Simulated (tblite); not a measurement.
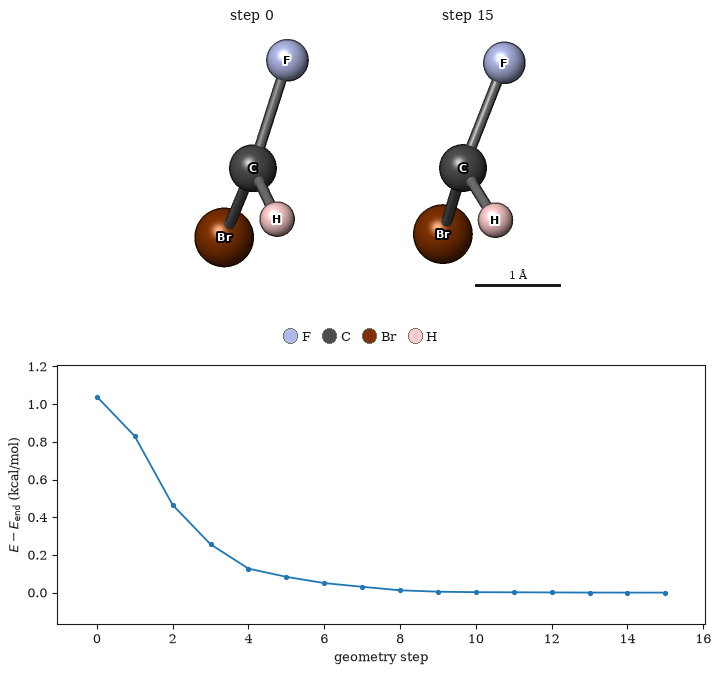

First and last geometry of a relaxation of CHBrF (multiplicity 2), with the history of the run. The picture is a ball-and-stick view, seen from a free direction.

All numbers below come from GFN2-xTB geometry optimisation, gas phase in tblite. 

### What do the curves and the structures tell?

It converged. After 15 geometry steps the energy has fallen by 1.04 kcal/mol. The largest move after the best rigid fit is that of the C atom, 0.085 Å. Largest moves by element: C 0.085 Å, F 0.064 Å, Br 0.052 Å, H 0.030 Å. Among the contacts that change: C–F 1.339 → 1.332 Å. Among the angles between lasting bonds that change: F–C–Br 122.3° → 115.5°. Cost: 0.04 s on 1 thread of Arm Neoverse V1, with other jobs on the host.
